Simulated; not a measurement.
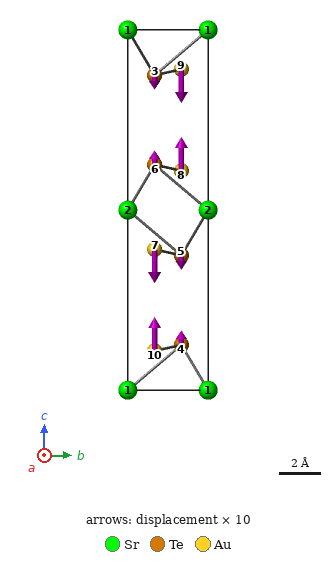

This is a relaxation of a crystal of SrTe2Au2 (built on the CaGa2P2-194 type type). The starting structure is drawn; purple arrows show the displacements (the part carried along by the change of the cell is left out), magnified 10 times.

A ball-and-stick model of the cell of the calculation, seen along the a axis.

Level of theory: DFT, r2SCAN+rVV10, plane waves, PAW.

The input:
```yaml
crystal:
  lattice:
    - [4.6229642495, -2.9e-09, 0.0]
    - [-2.3114821222, 4.0036044823, 0.0]
    - [0.0, 0.0, 17.9611632188]
  atoms:
    - { symbol: Sr, position: [0.0, 0.0, 0.0] }
    - { symbol: Sr, position: [0.0, 0.0, 0.5] }
    - { symbol: Te, position: [0.6666666667, 0.3333333333, 0.874226653] }
    - { symbol: Te, position: [0.3333333333, 0.6666666667, 0.125773347] }
    - { symbol: Te, position: [0.3333333333, 0.6666666667, 0.374226653] }
    - { symbol: Te, position: [0.6666666667, 0.3333333333, 0.625773347] }
    - { symbol: Au, position: [0.6666666667, 0.3333333333, 0.3908857569] }
    - { symbol: Au, position: [0.3333333333, 0.6666666667, 0.6091142431] }
    - { symbol: Au, position: [0.3333333333, 0.6666666667, 0.8908857569] }
    - { symbol: Au, position: [0.6666666667, 0.3333333333, 0.1091142431] }
kpoints:
  mp_grid: { grid: [6, 6, 2] }
hamiltonian:
  xc: r2scan
  dispersion: rvv10
scf:
  occupations: { method: fermi_dirac, width: 0.03 }
relax:
  f_tol: 0.01
  cell: {}
  max_steps: 120
```

Launched with:
```bash
dft run input.yaml --threads 4 --pin off --max-ram 4608MiB --backend cpu --events-out ev --progress --plain --runs-dir out
```

Question: Atoms of which element are displaced furthest, and by how much?

Answer: Gold: up to 0.17 Å, against 0.07 Å for tellurium.

Question: Describe the change and its energy.

Answer: Over 5 accepted moves (6 points after the start) the energy falls by 59.4 meV per cell of the calculation. The largest force component goes from 0.079 to 0.00095 eV/Å. The pressure goes from 0.53 to −0.01 GPa. The SCF was repeated once at an unchanged geometry on a basis and grid sized afresh for the cell, which shifted the energy by 1.7 meV per cell of the calculation at most. The largest moves relative to the cell, 0.17 Å, are those of Au7, Au8, Au9 and Au10. Au8 goes along +c. By element the largest moves are Au 0.17 Å, Te 0.07 Å. Sr stays in place. The volume changes by −3.9 %, with a = b 4.623 → 4.653 Å (+0.6 %), c 17.961 → 17.031 Å (−5.2 %). Near-neighbour distances that change, for instance: Sr1–Te3 3.497 → 3.481 Å, Te3–Au9 2.686 → 2.693 Å. Bond angles that change, for instance: Sr1–Te4–Au10 133.4° → 136.5°. The space group stays P6_3/mmc (No. 194). The run took 2.3 min on 4 threads of Arm Neoverse V1, with other jobs on the host, peak memory 2.2 GiB.
